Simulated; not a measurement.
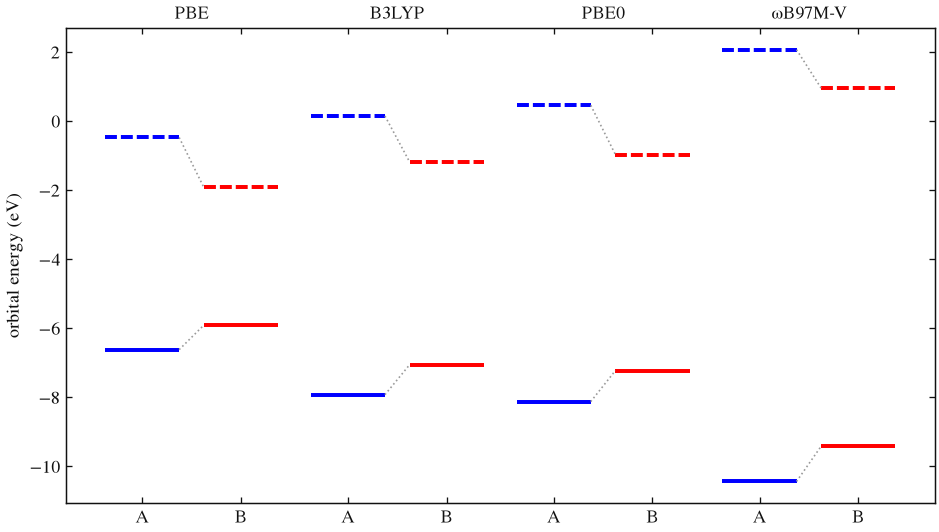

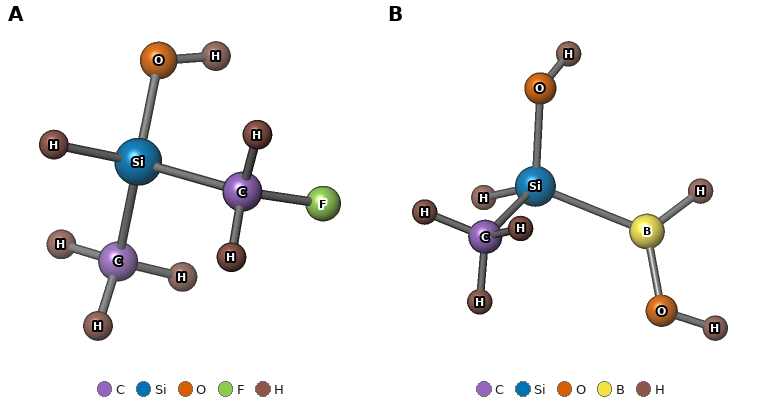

One change: A, C₂H₇FOSi (SMILES C[Si@H](O)CF), becomes B, CH₇BO₂Si (SMILES C[Si@@H](O)BO). CH₂F (bound through C) on Si is replaced by BH₂O (bound through B). HOMO (solid) and LUMO (dashed) computed in def2-TZVPP at PBE0-D4/def2-TZVP geometries, both minima by their frequencies, gas phase. Empty levels above zero depend strongly on the basis.

What does the change do to HOMO and LUMO?

PBE: the HOMO rises by 0.71 eV, the LUMO falls by 1.45 eV, and the separation goes from 6.14 to 3.99 eV. B3LYP: the HOMO rises by 0.87 eV, the LUMO falls by 1.33 eV, and the separation goes from 8.07 to 5.87 eV. PBE0: the HOMO rises by 0.90 eV, the LUMO falls by 1.43 eV, and the separation goes from 8.58 to 6.25 eV. ωB97M-V: the HOMO rises by 1.03 eV, the LUMO falls by 1.12 eV, and the separation goes from 12.50 to 10.36 eV.

Do the functionals agree on the effect?

They agree on the direction for both levels; the HOMO shift lies between 0.71 and 1.03 eV and the LUMO shift between −1.45 and −1.12 eV, while the separations themselves differ by up to 6.4 eV between functionals.

Known limits of this run: one conformer of each flexible molecule.
